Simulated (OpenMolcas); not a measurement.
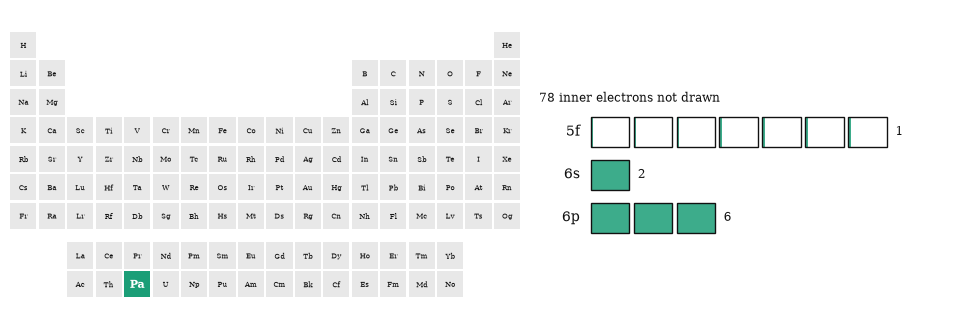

Left, the place of protactinium in the periodic table; right, the outer shells of the leading configuration of the lowest level: a box for each of the 2l + 1 orbitals, shaded by the share of the shell that is filled, with the electron count at the right.

**Multiconfigurational calculation, with input and output: Pa⁴⁺ complex**

- system: Pa⁴⁺ with 6 ligands (O; octahedron, 2.28 Å), neutralised by 6 outer point charges of +1.3 e, whose field is part of the energies.
- method: state-averaged CASSCF, active space 1 electron in the shell 5f, basis ANO-RCC-VDZP on the metal and ANO-RCC-VDZP on the ligands, DKH2 scalar Hamiltonian, spin-orbit coupling by RASSI with atomic mean-field integrals (OpenMolcas)

### Input
```
&GATEWAY
Coord
7

Pa 0.0 0.0 0.0
O 2.280000 0.000000 0.000000
O 0.000000 2.280000 0.000000
O -2.280000 0.000000 0.000000
O 0.000000 -2.280000 0.000000
O 0.000000 0.000000 2.280000
O 0.000000 0.000000 -2.280000
Basis=Pa.ANO-RCC-VDZP,O.ANO-RCC-VDZP
Group=XYZ
NoMove
AngMom=0.0 0.0 0.0
AMFI
RICD
XField
3 Angstrom 0
4.880000 0.000000 0.000000 1.333333
0.000000 4.880000 0.000000 1.333333
0.000000 0.000000 4.880000 1.333333
&SEWARD
&RASSCF
FileOrb=start.orb
Symmetry=2
Spin=2
nActEl=1 0 0
Inactive=36 37
Ras2=0 7
CIRoot=7 7 1
SDav=7
CIMx=300
Iter=150 100
PrWF=0.3
OrbListing=Nothing
MaxOrb=0
LevShft=1.0
>>> COPY $Project.JobIph JOB001
&RASSI
NrOfJobIphs=1 7
1 2 3 4 5 6 7
IphNames
JOB001
EJob
SpinOrbit
DIPRint=1.0
SOCoupling=1000.0
Subsets=2
Property=9
'ANGMOM' 1 'ANGMOM' 2 'ANGMOM' 3 'MLTPL  1' 1 'MLTPL  1' 2 'MLTPL  1' 3
'AMFI' 1 'AMFI' 2 'AMFI' 3
SOProperty=3
'ANGMOM' 1 'ANGMOM' 2 'ANGMOM' 3
```

The file start.orb holds starting orbitals from an earlier step. A driver script formed the levels outside the program, from RASSI's spin-orbit matrix and the active-space energies, averaged over the components of each term or state.

Launched with:
```bash
OMP_NUM_THREADS=1 MOLCAS_MEM=2457 MOLCAS_PROJECT=a pymolcas a.inp > a.log  # once for each step of the input, in one work folder
```

### The program's output (extracts)
```
--- SEWARD ---
Basis set label: PA.ANO-RCC...8S7P5D3F1G.

      Electronic valence basis set:
      ------------------
      Associated Effective Charge  91.000000 au
      Associated Actual Charge     91.000000 au
      Nuclear Model: Point charge

      Shell  nPrim  nBasis  Cartesian Spherical Contaminant
         s      27       8        X
         p      24       7        X
         d      18       5                 X
         f      14       3                 X
         g       6       1                 X
                  Relativistic Douglas-Kroll-Hess integrals:
                    - DKH order of Hamiltonian: 2
                    - DKH order of Properties : 0
                  Atomic mean-field integrals
--- RASSCF ---
Wave function specifications:
      -----------------------------

      Number of closed shell electrons         146
      Number of electrons in active shells       1
      Max number of holes in RAS1 space          0
      Max nr of electrons in RAS3 space          0
      Number of inactive orbitals               73
      Number of active orbitals                  7
      Number of secondary orbitals              88
      Spin quantum number                      0.5
      State symmetry                             2
Orbital specifications:
      -----------------------

      Symmetry species                           1   2
                                                ag  au
      Frozen orbitals                            0   0
      Inactive orbitals                         36  37
      Active orbitals                            0   7
      RAS1 orbitals                              0   0
      RAS2 orbitals                              0   7
      RAS3 orbitals                              0   0
      Secondary orbitals                        48  40
      Deleted orbitals                           0   0
      Number of basis functions                 84  84
      Number of CSFs                             7
      Number of root(s) required                 7
      Iter CI   SX   CI       RASSCF       Energy    max ROT     max BLB   max BLB  Level Ln srch  Step   QN
          iter iter root      energy       change     param      element    value   shift minimum  type update
 Nr of preliminary CI iterations:   1
      Total energies have been shifted. Add               -27000.00 au
        1   1   10    0  -627.26538862    0.00E+00  -8.77E-02   26  61 1 -5.82E-01*  0.84   0.00    SX    NO
        2   1   11    0  -629.71663353   -2.45E+00* -7.05E-02   25  59 2 -2.96E-01*  0.73   0.00    SX    NO
        3   1   11    0  -630.35929611   -6.43E-01* -2.57E-02   34  76 2  8.92E-02*  0.81   0.00    SX    NO
        4   1   11    0  -630.45239129   -9.31E-02* -2.10E-02   37  54 2 -6.14E-02*  0.83   0.00    SX    NO
        5   1   11    0  -630.48658910   -3.42E-02* -2.51E-02   37  54 2 -4.78E-02*  0.83   2.50    LS   YES
        6   1   11    0  -630.50937343   -2.28E-02* -2.32E-02   37  54 2 -3.11E-02*  0.84   1.62    QN   YES
        7   1   10    0  -630.51931803   -9.94E-03* -1.48E-02   34  76 2 -1.71E-02*  0.83   1.71    LS   YES
        8   1   10    0  -630.52139541   -2.08E-03* -7.16E-03   34  76 2 -1.87E-02*  0.83   1.12    QN   YES
        9   1   10    0  -630.52420901   -2.81E-03* -7.84E-03   24  58 2 -8.45E-03*  0.82   2.17    LS   YES
       10   1   10    0  -630.52535601   -1.15E-03*  2.67E-03   24  57 1 -5.36E-03*  0.82   1.07    QN   YES
       11   1    9    0  -630.52571268   -3.57E-04*  2.52E-03   24  57 1 -3.20E-03*  0.82   1.96    LS   YES
       12   1    9    0  -630.52582599   -1.13E-04* -1.24E-03   34  76 2  3.30E-03*  0.82   1.02    QN   YES
       13   1    9    0  -630.52590317   -7.72E-05* -6.19E-04   36  48 1  1.15E-03*  0.82   1.50    LS   YES
       14   1    8    0  -630.52591288   -9.70E-06* -5.57E-04   34  76 2 -1.31E-03*  0.82   1.01    QN   YES
       15   1    8    0  -630.52592140   -8.52E-06* -3.84E-04   34  76 2 -5.41E-04*  0.82   1.69    LS   YES
       16   1    8    0  -630.52592312   -1.72E-06* -3.99E-04   17  55 2 -3.94E-04*  0.82   1.00    QN   YES
       17   1    7    0  -630.52592408   -9.60E-07* -2.80E-04   37  41 2  1.22E-04*  0.82   1.30    QN   YES
       18   1    7    0  -630.52592425   -1.74E-07* -1.33E-04   37  41 2  5.58E-05   0.82   1.31    QN   YES
       19   1    6    0  -630.52592428   -2.86E-08*  4.95E-05   22  41 2  1.69E-05   0.82   1.28    QN   YES
       20   1    5    0  -630.52592429   -4.26E-09   2.18E-05   36  48 1 -8.87E-06   0.82   1.39    QN   YES
      Convergence after 20 iterations
       21   1    5    0  -630.52592429   -8.00E-10   2.18E-05   25  59 2  3.76E-06   0.82   1.39    QN   YES
      Natural orbitals and occupation numbers for root  1
      sym 2:   0.000000   1.000000  -0.000000   0.000000  -0.000000  -0.000000  -0.000000
      Natural orbitals and occupation numbers for root  2
      sym 2:  -0.000000   0.000000   0.000000  -0.000000   1.000000  -0.000000  -0.000000
      Natural orbitals and occupation numbers for root  3
      sym 2:   1.000000   0.000000   0.000000   0.000000   0.000000   0.000000   0.000000
::    RASSCF root number  1 Total energy: -27630.54259863
::    RASSCF root number  2 Total energy: -27630.52991256
::    RASSCF root number  3 Total energy: -27630.52991255
::    RASSCF root number  4 Total energy: -27630.52991255
::    RASSCF root number  5 Total energy: -27630.51637791
::    RASSCF root number  6 Total energy: -27630.51637791
::    RASSCF root number  7 Total energy: -27630.51637791
--- RASSI ---
SPIN-FREE ENERGIES:
  (Shifted by EMIN (a.u.) =     -27630.5425986264)

 SF State       Relative EMIN(au)   Rel lowest level(eV)    D:o, cm**(-1)

     1             0.0000000000        0.0000000000              0.0000
     2             0.0126860714        0.3452055880           2784.2708
     3             0.0126860714        0.3452055880           2784.2708
     4             0.0126860714        0.3452055880           2784.2708
     5             0.0262207186        0.7135021012           5754.7825
     6             0.0262207186        0.7135021012           5754.7825
     7             0.0262207186        0.7135021012           5754.7825
     Dipole printing threshold changed to   1.00000000E+00
Eigenvalues of complex Hamiltonian:
   -----------------------------------
  (Shifted by EMIN (a.u.) =     -27630.5425986264)

 SO State       Relative EMIN(au)   Rel lowest level(eV)    D:o, cm**(-1)

     1            -0.0095405758        0.0000000000              0.0000
     2            -0.0095405758        0.0000000000              0.0000
     3             0.0044359746        0.3803213126           3067.4983
     4             0.0044359747        0.3803213141           3067.4983
     5             0.0044359747        0.3803213141           3067.4983
     6             0.0044359746        0.3803213126           3067.4983
     7             0.0183436464        0.7587683413           6119.8794
     8             0.0183436464        0.7587683413           6119.8794
     9             0.0311281582        1.1066526279           8925.7554
    10             0.0311281582        1.1066526279           8925.7554
    11             0.0311281583        1.1066526315           8925.7554
    12             0.0311281583        1.1066526315           8925.7554
    13             0.0367890334        1.2606928919          10168.1739
    14             0.0367890334        1.2606928919          10168.1739
Weights of the five most important spin-orbit-free states for each spin-orbit state.

 SO State  Total energy (au)           Spin-free states, spin, and weights
 -------------------------------------------------------------------------------------------------------
    1        -0.009541       1 0.5  0.6579    3 0.5  0.1140    2 0.5  0.1140    4 0.5  0.1140    6 0.5  0.0000
    2        -0.009541       1 0.5  0.6579    3 0.5  0.1140    2 0.5  0.1140    4 0.5  0.1140    6 0.5  0.0000
    3         0.004436       4 0.5  0.3240    3 0.5  0.2884    5 0.5  0.2540    6 0.5  0.0732    7 0.5  0.0547
    4         0.004436       2 0.5  0.4063    7 0.5  0.1999    6 0.5  0.1814    3 0.5  0.1238    4 0.5  0.0881
    5         0.004436       2 0.5  0.4063    7 0.5  0.1999    6 0.5  0.1814    3 0.5  0.1237    4 0.5  0.0881
    6         0.004436       4 0.5  0.3240    3 0.5  0.2884    5 0.5  0.2540    6 0.5  0.0731    7 0.5  0.0547
    7         0.018344       1 0.5  0.3421    4 0.5  0.2193    3 0.5  0.2193    2 0.5  0.2193    6 0.5  0.0000
    8         0.018344       1 0.5  0.3421    4 0.5  0.2193    3 0.5  0.2193    2 0.5  0.2193    6 0.5  0.0000
    9         0.031128       7 0.5  0.3307    6 0.5  0.2858    2 0.5  0.2502    3 0.5  0.0814    4 0.5  0.0502
   10         0.031128       7 0.5  0.3307    6 0.5  0.2858    2 0.5  0.2502    3 0.5  0.0814    4 0.5  0.0502
   11         0.031128       5 0.5  0.4104    4 0.5  0.2043    3 0.5  0.1731    6 0.5  0.1263    7 0.5  0.0814
   12         0.031128       5 0.5  0.4104    4 0.5  0.2043    3 0.5  0.1731    6 0.5  0.1263    7 0.5  0.0814
```

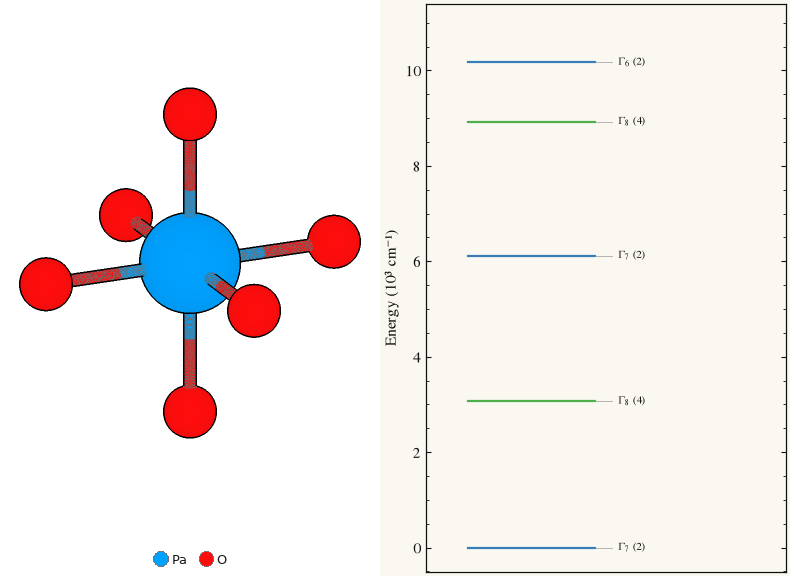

Pa⁴⁺ (5f) with 6 ligands, O²⁻, at 2.28 Å (arrangement: octahedron, Oh), neutralised by outer point charges of +1.3 e, and its levels. Labels give the representation in O, Td, D4 or D3 as the site allows (double group for half-integer spin) where it could be assigned and, in brackets, the degeneracy; spin-free states, where drawn, share the zero of the spin-orbit levels. The ground level is Γ₇, a Kramers doublet, 100 % from states of spin multiplicity 2, effective J = 2.62, with |mJ| = 3/2 the largest share (80 %). Its principal g values are 0.85, 0.85 and 0.85, isotropic. The next level lies at 3,070 cm⁻¹ (Γ₈). The lowest J multiplet spreads over 3,070 cm⁻¹. The active orbitals hold 95 to 100 % metal character (Löwdin), and the Mulliken charge of the metal is +2.47.

### Results in brief

- outcome: converged
- energy of the lowest spin-free term: −27630.54260 hartree
- energy of the lowest spin-orbit level: −27630.55214 hartree
- largest spread among components of a term: 0.0 cm⁻¹
- hardware: 1 thread of Arm Neoverse V2, 24 GiB of memory available, shared host
- wall time: 19 s
- peak memory: 1.3 GiB

### Notes

To bear in mind: covalent bonds, ligand orbitals missing from the active space; bare point charges leave oxide and sulfide ligands too diffuse, field too small; distances are set from ionic radii, not optimised.
